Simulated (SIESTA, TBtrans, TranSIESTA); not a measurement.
# Transport through 7 atomic layers of CdS(001), S-terminated, between Al(100) leads (relaxed at zero bias, lead layers held)

Aim: how much does the transmission of 7 atomic layers of CdS(001), S-terminated, between Al(100) leads (relaxed at zero bias, lead layers held) hang on the level of theory, and what does each level cost? The current runs along the third cell vector; the first and last atoms are layers of the leads.

Method: PBE, numerical atomic orbitals (DZP), PseudoDojo norm-conserving files converted to PSML; other levels are named step by step, in the first sound run; inputs show where later runs differ, in SIESTA 5.4.2, TranSIESTA 5.4.2 and TBtrans 5.4.2.

**1. Starting point**

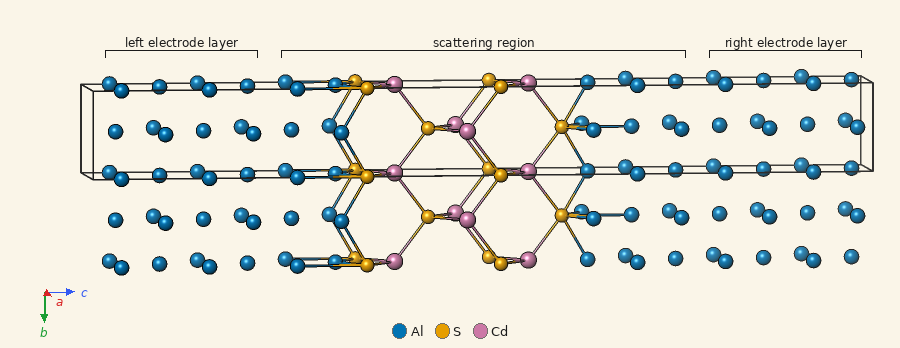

The starting structure, seen from the side, with the c axis across the page (aluminium blue, sulfur orange, cadmium pink). 1×2×1 cells are drawn. Some periodic images of atoms are drawn too.

The cell holds 33 atoms: 26 Al, 4 S and 3 Cd. Cell: a = 4.040 Å, b = 4.040 Å, c = 35.818 Å, α = 90.0°, β = 90.0°, γ = 90.0°. Regions: left electrode layer, 8 atoms (8 Al); scattering region, 17 atoms (10 Al, 4 S and 3 Cd); right electrode layer, 8 atoms (8 Al). The structure's axis is c.

**2. Relaxing the channel**

Contact distances set the coupling to the leads, so they are relaxed before any transport step; the lead layers are held so that they stay copies of the electrode cell.

File RELAX.fdf:

```
SystemLabel RELAX
NumberOfAtoms 33
NumberOfSpecies 3
%block ChemicalSpeciesLabel
  1 13 Al
  2 16 S
  3 48 Cd
%endblock ChemicalSpeciesLabel
LatticeConstant 1.0 Ang
%block LatticeVectors
  4.040000 0.000000 0.000000
  0.000000 4.040000 0.000000
  0.000000 0.000000 35.818251
%endblock LatticeVectors
AtomicCoordinatesFormat Ang
%block AtomicCoordinatesAndAtomicSpecies
  0.000000 0.000000 1.010000 1
  2.020000 2.020000 1.010000 1
  2.020000 0.000000 3.030000 1
  0.000000 2.020000 3.030000 1
  0.000000 0.000000 5.050000 1
  2.020000 2.020000 5.050000 1
  2.020000 0.000000 7.070000 1
  0.000000 2.020000 7.070000 1
  0.000000 0.000000 9.090000 1
  2.020000 2.020000 9.090000 1
  2.020000 0.000000 11.110000 1
  0.000000 2.020000 11.110000 1
  0.000000 0.000000 12.291186 2
  2.020000 0.000000 13.827166 3
  2.020000 2.020000 15.363146 2
  0.000000 2.020000 16.899125 3
  0.000000 0.000000 18.435105 2
  2.020000 0.000000 19.971085 3
  2.020000 2.020000 21.507065 2
  2.020000 0.000000 22.688251 1
  0.000000 2.020000 22.688251 1
  0.000000 0.000000 24.708251 1
  2.020000 2.020000 24.708251 1
  2.020000 0.000000 26.728251 1
  0.000000 2.020000 26.728251 1
  0.000000 0.000000 28.748251 1
  2.020000 2.020000 28.748251 1
  2.020000 0.000000 30.768251 1
  0.000000 2.020000 30.768251 1
  0.000000 0.000000 32.788251 1
  2.020000 2.020000 32.788251 1
  2.020000 0.000000 34.808251 1
  0.000000 2.020000 34.808251 1
%endblock AtomicCoordinatesAndAtomicSpecies
XC.Functional GGA
XC.Authors PBE
PAO.BasisSize DZP
PAO.EnergyShift 0.01 Ry
PAO.SplitNorm 0.15
Mesh.Cutoff 250 Ry
ElectronicTemperature 800 K
Spin non-polarized
MaxSCFIterations 70
SCF.MustConverge true
SCF.DM.Tolerance 0.001
SCF.H.Tolerance 0.01 eV
SCF.Mixer.Method Pulay
SCF.Mixer.Weight 0.05
SCF.Mixer.History 10
WriteMullikenPop 1
%block kgrid.MonkhorstPack
  4 0 0 0.0
  0 4 0 0.0
  0 0 1 0.0
%endblock kgrid.MonkhorstPack
Diag.ParallelOverK true
MD.TypeOfRun Broyden
MD.Steps 16
MD.MaxForceTol 0.08 eV/Ang
MD.MaxDispl 0.15 Ang
Geometry.Must.Converge false
WriteForces true
WriteMDXmol true
%block Geometry.Constraints
  atom [1 -- 8]
  atom [26 -- 33]
%endblock Geometry.Constraints
```

Run with:

```console
OMP_NUM_THREADS=1 mpirun -n 4 siesta RELAX.fdf > relax.out
```

Log:

```text
[set-up: chosen lines alone; mixer, timer, moment and ruler lines and repeats of a warning are left out throughout]
                           *  WELCOME TO SIESTA  *
reinit: Reading from file RELAX.fdf
reinit: System Label: RELAX
Semicore shell(s) with  8 electrons included in the valence for Cd
%block PAO.Basis                 # Define Basis set
# WARNING: This information might be incomplete!
Al                    2                    # Species label, number of l-shells
 n=3   0   2                         # n, l, Nzeta
   6.130      4.449
   1.000      1.000
 n=3   1   2 P   1                   # n, l, Nzeta, Polarization, NzetaPol
   7.969      5.883
   1.000      1.000
S                     2                    # Species label, number of l-shells
 n=3   0   2                         # n, l, Nzeta
   4.449      3.085
   1.000      1.000
 n=3   1   2 P   1                   # n, l, Nzeta, Polarization, NzetaPol
   5.501      3.851
   1.000      1.000
Cd                    5                    # Species label, number of l-shells
 n=4   0   1                         # n, l, Nzeta
   2.393
   1.000
 n=5   0   2                         # n, l, Nzeta
   6.588      4.810
   1.000      1.000
 n=4   1   1                         # n, l, Nzeta
   2.689
   1.000
 n=5   1   1                         # n, l, Nzeta
   6.588
   1.000
 n=4   2   2                         # n, l, Nzeta
   3.960      2.575
   1.000      1.000
%endblock PAO.Basis
siesta: System type = bulk
initatomlists: Number of atoms, orbitals, and projectors:     33   447   594
redata: Spin configuration                          = none
redata: Mesh Cutoff                                 =   250.0000 Ry
redata: Max. number of SCF Iter                     =       70
Total number of electrons:   162.000000
siesta: k-grid: Number of k-points = 11
  [ 1 -- 8 ]
  [ 26 -- 33 ]
                        Begin Broyden opt. move =      0
Attempting to read DM from file... Failed...
InitMesh: MESH = 40 x 40 x 360 = 576000
InitMesh: Mesh cutoff (required, used) =   250.000   270.931 Ry
[...]
iscf     Eharris(eV)        E_KS(eV)     FreeEng(eV)     dDmax    Ef(eV) dHmax(eV)
   scf:    1   -16467.006244   -16951.403322   -16951.614353  1.648315 -4.370078 95.990701
   scf:    2    -6876.876260   -14154.770000   -14154.969201  1.512292 -3.731683356.977910
   scf:    3   -16546.024494   -17110.830118   -17111.033706  1.472224 -4.058687 40.994978
   scf:    4   -17151.766479   -17137.498501   -17137.708985  0.055038 -3.957560 20.443413
   scf:    5   -17122.770894   -17138.782546   -17139.007439  0.175276 -3.846427 16.691505
   scf:    6   -17131.289003   -17142.285214   -17142.501483  0.136126 -3.936202 14.444696
   scf:    7   -17139.777856   -17144.380257   -17144.604748  0.096497 -3.895347  8.223938
   scf:    8   -17077.330306   -17119.787124   -17120.005794  0.180042 -3.853063 32.272395
   scf:    9   -17147.511630   -17135.304070   -17135.529687  0.078669 -3.885101 20.702489
   scf:   10   -17147.822687   -17146.284506   -17146.509733  0.119644 -3.952332  1.556005
   scf:   11   -17145.947564   -17146.142240   -17146.367913  0.005615 -3.951605  2.702445
   scf:   12   -17146.297641   -17146.352929   -17146.576311  0.026829 -3.976074  0.488017
[... 190 or more further cycles, with the geometry moves between them ...]
   scf:    3   -21737.994327   -17110.006848   -17110.204902 14.132412 -3.912484 42.218070
   scf:    4   -17155.041435   -17139.391465   -17139.581778  0.063677 -3.969639 21.002429
   scf:    5   -17147.159674   -17143.697156   -17143.890192  0.007585 -3.974840 15.562384
   scf:    6   -17149.282777   -17146.870598   -17147.064414  0.017026 -3.989319  9.498123
   scf:    7   -17148.955353   -17148.051114   -17148.244870  0.013135 -4.002022  5.837806
   scf:    8   -17149.023693   -17148.684551   -17148.877859  0.014834 -4.016723  2.085697
   scf:    9   -17148.810640   -17148.771467   -17148.964456  0.006096 -4.024107  0.593765
mix: Pulay -- inversion failed, > SVD [rank/size] 3 / 8
   scf:   10   -17148.780666   -17148.776835   -17148.969765  0.000780 -4.025033  0.325040
   scf:   11   -17148.779357   -17148.778252   -17148.971166  0.000445 -4.025577  0.203829
   scf:   12   -17148.778551   -17148.779109   -17148.972083  0.001747 -4.027090  0.062050
   scf:   13   -17148.779242   -17148.779206   -17148.972164  0.000119 -4.026979  0.022060
   scf:   14   -17148.779263   -17148.779237   -17148.972174  0.000100 -4.027088  0.008873
SCF Convergence by DM+H criterion
max |DM_out - DM_in|         :     0.0001004591
max |H_out - H_in|      (eV) :     0.0088732339
SCF cycle converged after 14 iterations
[...]
siesta: E_KS(eV) =           -17148.7792
[...]
Max    0.063680    constrained
[...]
outcoor: Relaxed atomic coordinates (Ang):
[...]
siesta: Final energy (eV):
siesta:  Band Struct. =   -3278.839236
siesta:       Kinetic =    6069.243023
siesta:       Hartree =   32797.210788
siesta:         Edftu =       0.000000
siesta:       Eso     =       0.000000
siesta:    Ext. field =       0.000000
siesta:         Exch. =   -2847.037488
siesta:         Corr. =    -250.585951
siesta:     Bulk bias =       0.000000
siesta:   Exch.-corr. =   -3097.623439
siesta:  Ion-electron =  -72112.381302
siesta:       Ion-ion =   19194.771693
siesta:       Ekinion =       0.000000
siesta: D3 dispersion =       0.000000
siesta:         Total =  -17148.779237
siesta:         Fermi =      -4.027088
[...]
WARNING: BASIS_ENTHALPY and BASIS_HARRIS_ENTHALPY files are deprecated. They will be removed in future releases.
[...]
Job completed
Job completed
```

Wall time 16 min (4 MPI ranks of Arm Neoverse V2, shared host); peak memory 1.6 GiB.

Step by step:

| step | energy less that of the first step (eV) |
| --- | --- |
| 1 | 0.0000 |
| 2 | -0.7292 |
| 3 | -2.1275 |
| 4 | -2.1449 |
| 5 | -2.3349 |
| 6 | -2.3623 |
| 7 | -2.3850 |
| 8 | -2.3959 |
| 9 | -2.4042 |
| 10 | -2.4045 |
| 11 | -2.4139 |

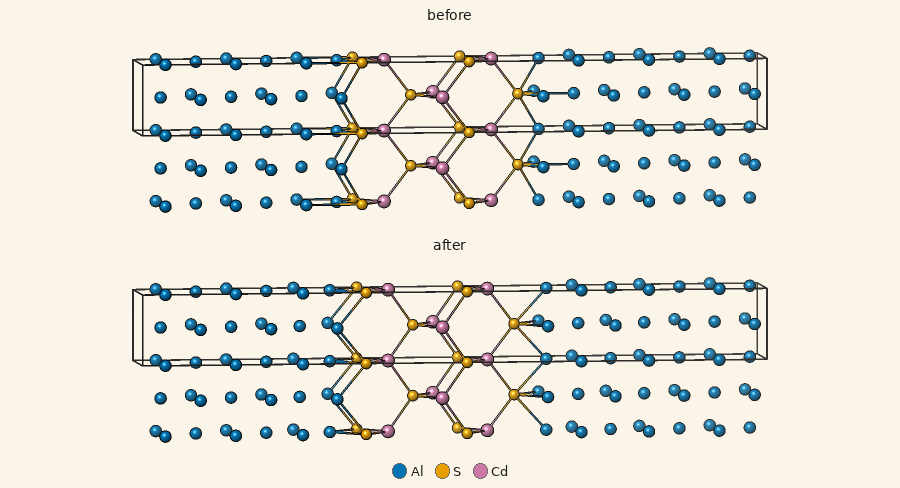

The structure before and after the relaxation, drawn at the same scale.

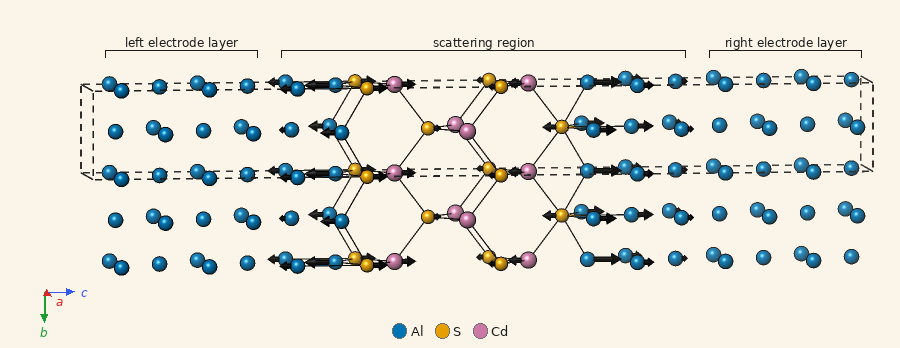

Displacements in the relaxation, exaggerated; the longest in the cell stands for 0.44 Å. 1×2×1 cells are drawn. Some periodic images of atoms are drawn too.

The atoms that moved most (Å):

| atom | dx | dy | dz | length |
| --- | --- | --- | --- | --- |
| Al20 | 0.000 | 0.000 | 0.443 | 0.443 |
| Al11 | 0.000 | 0.000 | -0.394 | 0.394 |
| Al21 | 0.000 | 0.000 | 0.269 | 0.269 |
| Al23 | 0.000 | 0.000 | 0.253 | 0.253 |
| S13 | 0.000 | 0.000 | 0.240 | 0.240 |
| Al12 | 0.000 | 0.000 | -0.240 | 0.240 |
| Cd14 | 0.000 | 0.000 | 0.230 | 0.230 |
| Cd18 | 0.000 | 0.000 | -0.220 | 0.220 |

The relaxed structure:

```cif
data_structure
_symmetry_space_group_name_H-M 'P 1'
_symmetry_Int_Tables_number 1
_cell_length_a 4.0400
_cell_length_b 4.0400
_cell_length_c 35.8183
_cell_angle_alpha 90.000
_cell_angle_beta 90.000
_cell_angle_gamma 90.000
_cell_volume 584.61
loop_
_atom_site_label
_atom_site_type_symbol
_atom_site_fract_x
_atom_site_fract_y
_atom_site_fract_z
_atom_site_occupancy
Al1 Al 0.00000 0.00000 0.02820 1
Al2 Al 0.50000 0.50000 0.02820 1
Al3 Al 0.50000 0.00000 0.08459 1
Al4 Al 0.00000 0.50000 0.08459 1
Al5 Al 0.00000 0.00000 0.14099 1
Al6 Al 0.50000 0.50000 0.14099 1
Al7 Al 0.50000 0.00000 0.19739 1
Al8 Al 0.00000 0.50000 0.19739 1
Al9 Al 0.00000 0.00000 0.24855 1
Al10 Al 0.50000 0.50000 0.25100 1
Al11 Al 0.50000 0.00000 0.29917 1
Al12 Al 0.00000 0.50000 0.30348 1
S13 S 0.00000 0.00000 0.34985 1
Cd14 Cd 0.50000 0.00000 0.39247 1
S15 S 0.50000 0.50000 0.43214 1
Cd16 Cd 0.00000 0.50000 0.47185 1
S17 S 0.00000 0.00000 0.51156 1
Cd18 Cd 0.50000 0.00000 0.55141 1
S19 S 0.50000 0.50000 0.59434 1
Al20 Al 0.50000 0.00000 0.64579 1
Al21 Al 0.00000 0.50000 0.64094 1
Al22 Al 0.00000 0.00000 0.69445 1
Al23 Al 0.50000 0.50000 0.69689 1
Al24 Al 0.50000 0.00000 0.74888 1
Al25 Al 0.00000 0.50000 0.74890 1
Al26 Al 0.00000 0.00000 0.80261 1
Al27 Al 0.50000 0.50000 0.80261 1
Al28 Al 0.50000 0.00000 0.85901 1
Al29 Al 0.00000 0.50000 0.85901 1
Al30 Al 0.00000 0.00000 0.91541 1
Al31 Al 0.50000 0.50000 0.91541 1
Al32 Al 0.50000 0.00000 0.97180 1
Al33 Al 0.00000 0.50000 0.97180 1
```

Numbers from this step:

* free energy: -17148.9722 eV
* Fermi energy: -4.027 eV
* orbitals: 447
* largest force component on a free atom: 0.06368 eV/Å
* geometry steps: 12

The path lists 11 of the run's 12 geometries; the energy of the last one is missing from the table. From the first geometry to the last the energy changes by -2.42 eV.

**3. The electrode**

This step: PBE, numerical atomic orbitals (DZP), PseudoDojo norm-conserving files converted to PSML; periodic bulk run (SIESTA 5.4.2).

System of this step: principal layer of the lead. It takes space group Fm-3m (No. 225, cubic). Conventional cell: a = 4.040 Å, b = 4.040 Å, c = 4.040 Å, α = 90.00°, β = 90.00°, γ = 90.00°. Al has 12 Al at 2.86 Å nearest.

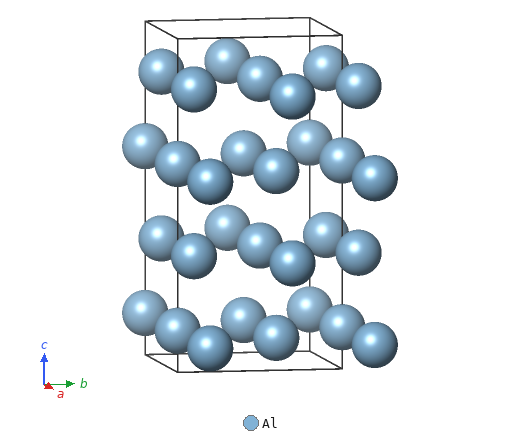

The cell of this step (aluminium light blue). 2×1×1 cells are drawn. Some periodic images of atoms are drawn too.

First the electrode alone: a periodic run of one principal layer, saved for the self-energies. Its Fermi level is the reference for all that follows.

File ELEC.fdf:

```
SystemLabel ELEC
NumberOfAtoms 8
NumberOfSpecies 3
%block ChemicalSpeciesLabel
  1 13 Al
  2 16 S
  3 48 Cd
%endblock ChemicalSpeciesLabel
LatticeConstant 1.0 Ang
%block LatticeVectors
  4.040000 0.000000 0.000000
  0.000000 4.040000 0.000000
  0.000000 0.000000 8.080000
%endblock LatticeVectors
AtomicCoordinatesFormat Ang
%block AtomicCoordinatesAndAtomicSpecies
  0.000000 0.000000 1.010000 1
  2.020000 2.020000 1.010000 1
  2.020000 0.000000 3.030000 1
  0.000000 2.020000 3.030000 1
  0.000000 0.000000 5.050000 1
  2.020000 2.020000 5.050000 1
  2.020000 0.000000 7.070000 1
  0.000000 2.020000 7.070000 1
%endblock AtomicCoordinatesAndAtomicSpecies
XC.Functional GGA
XC.Authors PBE
PAO.BasisSize DZP
PAO.EnergyShift 0.01 Ry
PAO.SplitNorm 0.15
Mesh.Cutoff 250 Ry
ElectronicTemperature 300 K
Spin non-polarized
MaxSCFIterations 200
SCF.MustConverge true
SCF.DM.Tolerance 0.0001
SCF.H.Tolerance 0.001 eV
SCF.Mixer.Method Pulay
SCF.Mixer.Weight 0.05
SCF.Mixer.History 10
WriteMullikenPop 1
%block kgrid.MonkhorstPack
  6 0 0 0.0
  0 6 0 0.0
  0 0 12 0.0
%endblock kgrid.MonkhorstPack
Diag.ParallelOverK true
TS.HS.Save true
TS.DE.Save true
```

Run with:

```console
OMP_NUM_THREADS=1 mpirun -n 4 siesta ELEC.fdf > dzp.lead.out
```

Log:

```text
[set-up: chosen lines alone; mixer, timer, moment and ruler lines and repeats of a warning are left out throughout]
                           *  WELCOME TO SIESTA  *
reinit: Reading from file ELEC.fdf
reinit: System Label: ELEC
Semicore shell(s) with  8 electrons included in the valence for Cd
%block PAO.Basis                 # Define Basis set
# WARNING: This information might be incomplete!
Al                    2                    # Species label, number of l-shells
 n=3   0   2                         # n, l, Nzeta
   6.130      4.449
   1.000      1.000
 n=3   1   2 P   1                   # n, l, Nzeta, Polarization, NzetaPol
   7.969      5.883
   1.000      1.000
S                     2                    # Species label, number of l-shells
 n=3   0   2                         # n, l, Nzeta
   4.449      3.085
   1.000      1.000
 n=3   1   2 P   1                   # n, l, Nzeta, Polarization, NzetaPol
   5.501      3.851
   1.000      1.000
Cd                    5                    # Species label, number of l-shells
 n=4   0   1                         # n, l, Nzeta
   2.393
   1.000
 n=5   0   2                         # n, l, Nzeta
   6.588      4.810
   1.000      1.000
 n=4   1   1                         # n, l, Nzeta
   2.689
   1.000
 n=5   1   1                         # n, l, Nzeta
   6.588
   1.000
 n=4   2   2                         # n, l, Nzeta
   3.960      2.575
   1.000      1.000
%endblock PAO.Basis
siesta: System type = bulk
initatomlists: Number of atoms, orbitals, and projectors:      8   104   144
redata: Spin configuration                          = none
redata: Mesh Cutoff                                 =   250.0000 Ry
redata: Max. number of SCF Iter                     =      200
Total number of electrons:    24.000000
siesta: k-grid: Number of k-points = 240
Attempting to read DM from file... Failed...
InitMesh: MESH = 40 x 40 x 80 = 128000
InitMesh: Mesh cutoff (required, used) =   250.000   270.931 Ry
[...]
iscf     Eharris(eV)        E_KS(eV)     FreeEng(eV)     dDmax    Ef(eV) dHmax(eV)
   scf:    1     -481.147453     -503.927967     -503.934784  1.649032 -4.636095  0.067310
   scf:    2     -503.929776     -503.928872     -503.935675  0.001825 -4.638046  0.063763
   scf:    3     -503.944680     -503.936961     -503.943513  0.031350 -4.674438  0.000718
   scf:    4     -503.936961     -503.936961     -503.943513  0.000088 -4.674454  0.000393
SCF Convergence by DM+H criterion
max |DM_out - DM_in|         :     0.0000877021
max |H_out - H_in|      (eV) :     0.0003925627
SCF cycle converged after 4 iterations
[...]
siesta: E_KS(eV) =             -503.9370
[...]
Max    0.000000    constrained
[...]
siesta: Final energy (eV):
siesta:  Band Struct. =    -218.886643
siesta:       Kinetic =     184.733382
siesta:       Hartree =       0.758934
siesta:         Edftu =       0.000000
siesta:       Eso     =       0.000000
siesta:    Ext. field =       0.000000
siesta:         Exch. =    -201.165648
siesta:         Corr. =     -34.619771
siesta:     Bulk bias =       0.000000
siesta:   Exch.-corr. =    -235.785420
siesta:  Ion-electron =    -168.999287
siesta:       Ion-ion =    -284.644571
siesta:       Ekinion =       0.000000
siesta: D3 dispersion =       0.000000
siesta:         Total =    -503.936961
siesta:         Fermi =      -4.674454
[...]
WARNING: BASIS_ENTHALPY and BASIS_HARRIS_ENTHALPY files are deprecated. They will be removed in future releases.
[...]
Mulliken Atomic Populations:
Atom #   charge [q] valence [e]  Species
     1     0.000000    3.000000  Al
     2     0.000000    3.000000  Al
     3     0.000000    3.000000  Al
     4    -0.000000    3.000000  Al
     5     0.000000    3.000000  Al
     6    -0.000000    3.000000  Al
     7    -0.000000    3.000000  Al
     8    -0.000000    3.000000  Al
--------------------
 Total     0.000000
[...]
Job completed
Job completed
```

Elapsed: 14 s, on 4 MPI ranks; peak memory 0.9 GiB.

This step gave:

- free energy: -503.9435 eV
- Fermi energy: -4.674 eV
- orbitals: 104
- largest coupling past the next principal layer: 0 eV

SIESTA lists orbital radii in bohr. The longest on the lead's atoms, 7.97 bohr, is 4.22 Å, so two such orbitals overlap up to 8.43 Å; the nearest atoms of layers two apart are 10.30 Å apart. The projectors of the pseudopotentials let the Hamiltonian reach a little farther than the overlap.

The open system couples each principal layer to its neighbours alone. The stored Hamiltonian has no element past the next layer.

[end of part 1 of 4]

[Logs are printed without paths, hosts, clocks, repeated set-up lines and the standing remarks that a program may print on its own settings, such as how far it seeks lower states.]

[Hosts, paths, dates, database ids (printed as entryN), source tags and the programs' standing remarks are cut or masked in the printed files.]

[The hand estimate by Mott's formula is printed only where it lies within 25 % of the full integral.]
